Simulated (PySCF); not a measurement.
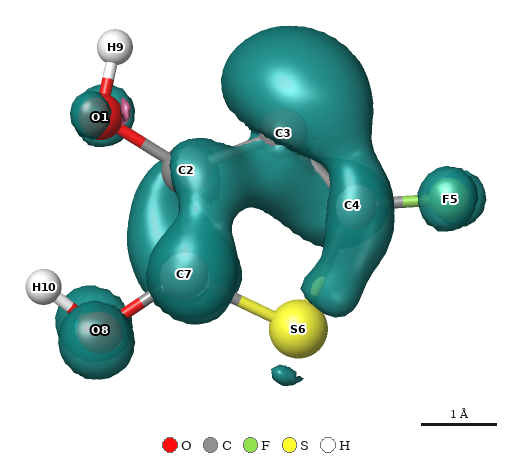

The picture shows: C$_{4}$H$_{2}$FO$_{2}$S (doublet). Isosurfaces of the spin density at +0.02 (teal) and −0.02 e/Å³ (pink), seen across its widest extent.

Geometry: GFN2-xTB.

These are results of UKS B3LYP, pcH-1 on C F H O S, non-relativistic, mean-field spin-orbit, GIAO in PySCF 2.14.0, density-fitted response routines, not measurements.

```tsv
atom	x (Å)	y (Å)	z (Å)
O	-1.1468	1.5600	-0.1149
C	-0.1991	0.5869	-0.0387
C	1.1904	0.7360	-0.1407
C	1.8490	-0.4125	-0.0091
F	3.1479	-0.6460	0.0366
S	0.7528	-1.8385	0.0871
C	-0.5804	-0.7355	0.1669
O	-1.8411	-1.1956	0.1630
H	-0.7160	2.3906	-0.3471
H	-2.4477	-0.4407	0.1744
```

**Describe the spin distribution.**

The unpaired spin (1 electron) lies mostly on C3 (about 0.4), C7 (about 0.2), C4 (about 0.2), O8 (about 0.1) and C2 (about 0.1), in electrons by Hirshfeld's partition.

Timing: the PySCF run behind this (10 atoms in its input) took 72 s on one thread of Arm Neoverse V1, with a peak memory of 0.8 GiB. The host was shared, so the time is rough.
